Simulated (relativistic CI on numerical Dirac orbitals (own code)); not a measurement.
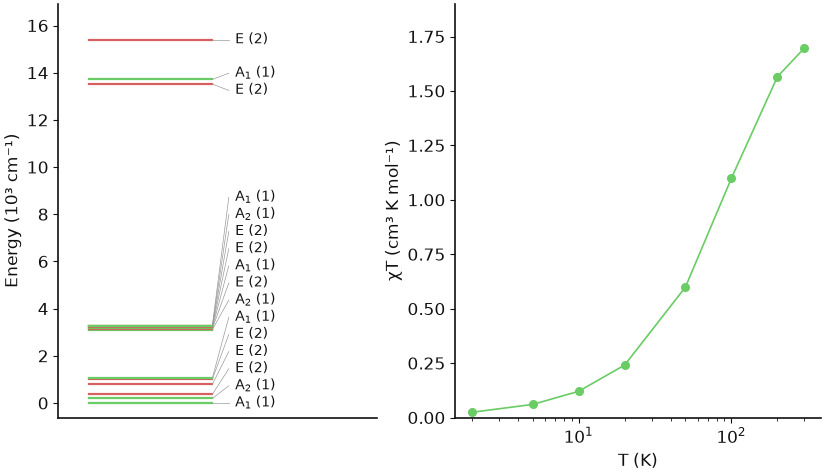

Fe⁴⁺ (3d⁴) in a field of D3d symmetry with 10Dq = 28,700, Dσ = −930, Dτ = 250 cm⁻¹. Labels give the double-group representation and, in brackets, the degeneracy; the lowest 16 of 141 levels are drawn. Computed by Dirac CI, KLI exchange-only orbitals, Breit term, model QED, valence Slater integrals scaled by 0.85 (in-house radial CI code). One open-shell configuration in a parametric field without covalency; powder susceptibility by Van Vleck's formula.

What are the ground level and the first gap?

Answer. The free ion's lowest level is ⁵D₀. The ground level is A₁, a singlet, with total spin S = 1.07 (from expectation values). The next level lies at 194 cm⁻¹ (A₂). The field lowers the ground state by 20,300 cm⁻¹ against the free ion. χT is 0.0241 cm³ K mol⁻¹ at 2 K, 0.599 at 50 K and 1.70 at 300 K, an effective moment of 3.68 μB at room temperature.
